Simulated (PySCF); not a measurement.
```xyz
17
charge 0, multiplicity 1
C    -0.5813    2.0638   -0.5321
O    -0.0718    0.9131    0.1043
C     0.2112   -0.1401   -0.7763
O    -0.9173   -0.6736   -1.3578
C    -1.8035   -1.3118   -0.4441
O     0.8966   -1.1205   -0.0836
C     2.1727   -0.7250    0.3748
H     0.1579    2.4793   -1.2270
H    -0.7891    2.7788    0.2605
H    -1.4987    1.8380   -1.0828
H     0.8164    0.2472   -1.6280
H    -1.3338   -2.1973   -0.0133
H    -2.0904   -0.6251    0.3559
H    -2.6741   -1.5915   -1.0320
H     2.8040   -0.4083   -0.4633
H     2.0933    0.0899    1.0980
H     2.6010   -1.6049    0.8488
```

Describe the molecule in this file.

It has 17 atoms: 4 carbon, 10 hydrogen and 3 oxygen (C₄H₁₀O₃). As SMILES it reads `COC(OC)OC`. It has no ring. Among its groups: ether. This geometry has C1 symmetry. Coordination: 4 C tetrahedral; 3 O bent.

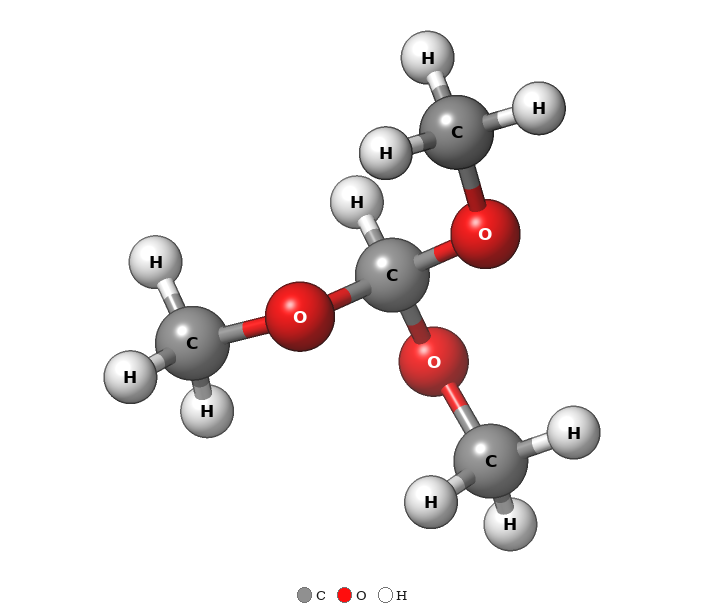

Figure drawn from computed geometries.

Time and hardware: the B3LYP/pcJ-1 indirect spin-spin coupling run behind this (17 atoms in its input) took 62 s of wall time on one thread (processor not recorded).
